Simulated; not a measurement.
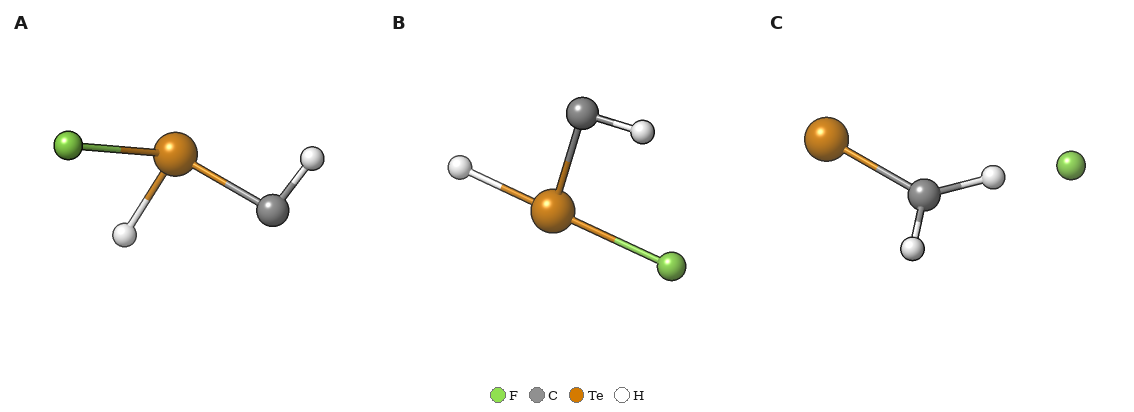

3 stationary structures of one formula. State: charge −1, singlet. Geometries: PBE0-D4/def2-TZVPD. Electronic energies: r2SCAN-D4/def2-TZVPPD, without zero-point energy. No frequency run is at hand to confirm each as a minimum.

**Which is lowest in energy, and by how much?**

C is lowest (Cs); A lies 1.618 eV above it (C1), B lies 1.627 eV above it (Cs).

Time and hardware: 3 timed runs behind this (r2SCAN-D4/def2-TZVPPD; inputs of 5 atoms) needed 3.7 to 4.4 s of wall time each, on 2 threads of Arm Neoverse V1. The hosts were shared, so the times are rough. The program was a development build.
